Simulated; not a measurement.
# Infrared lines of KF

A single layer of KF with a square cell, 2.6 Å from its lowest to its highest nuclei, with a = 3.582 Å in the plane. The modes were computed with LDA by linear response (a plane-wave cutoff of 420 eV and 8 × 8 × 1 k-points). Each line is drawn with a width of 8 cm⁻¹, chosen for the plot; the lines are those of transverse modes.

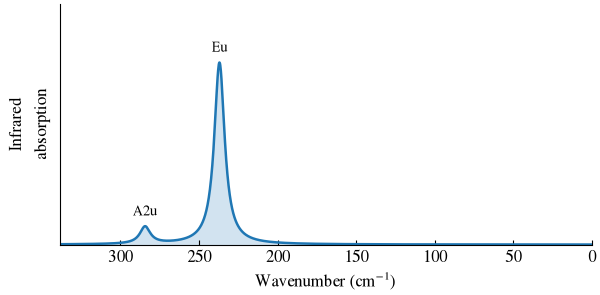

Of the 12 modes at the zone centre three are acoustic. The other 9 lie at six frequencies. The strongest infrared line is the Eu one at 236.9 cm⁻¹.

Cost of the run (DFPT phonons, LDA, KF, 4 atoms, k-mesh 8×8×1, cutoff 420 eV): 11 s of wall time on 8 threads of AMD EPYC 9B45 (Zen 5), shared host.
